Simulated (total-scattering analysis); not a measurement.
# The surroundings of an atom in liquid Al₄₆Cu₅₄

Liquid Al₄₆Cu₅₄ at 1270 K, in a periodic box of 2400 atoms; classical molecular dynamics, EAM Al-Cu potential (Cai and Ye, Phys. Rev. B 54, 8398 (1996)). The density is 4.94 g/cm³. All curves are averages over 8.0 ps. How it was made: 2400 atoms placed at random at 4.93 g/cm³, melted at 1830 K for 8 ps, cooled at 200 K/ps. Whether it lies above its melting point isn't tested.

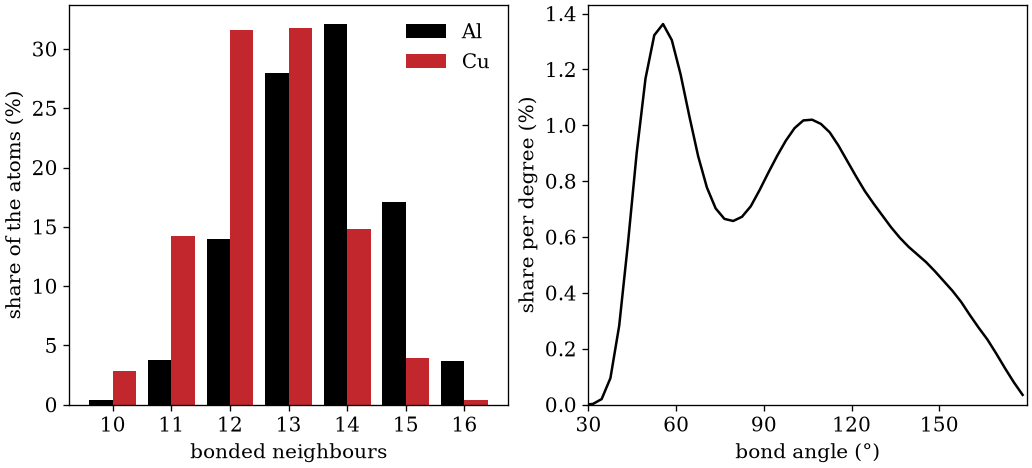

Two atoms count as bonded up to 3.80 Å for Al–Al, 3.74 Å for Al–Cu and 3.58 Å for Cu–Cu, each the first minimum of its pair function. 32 % of the Al atoms have 14 neighbours (13.58 on average). Cu atoms have 12 or 13 neighbours about equally often (32 and 32 %; 12.54 on average). The angles between two bonds at an atom cluster around 55° and 105°. An angle near 60° belongs to three atoms that are all neighbours of one another, as in dense packings.

Values given without a source come from calculations.

Measured cost: 49 s on 1 thread of Intel Xeon 6975P-C (Granite Rapids), shared host (LAMMPS, dynamics of 12978 steps in all, Al91Cu109, 2400 atoms).
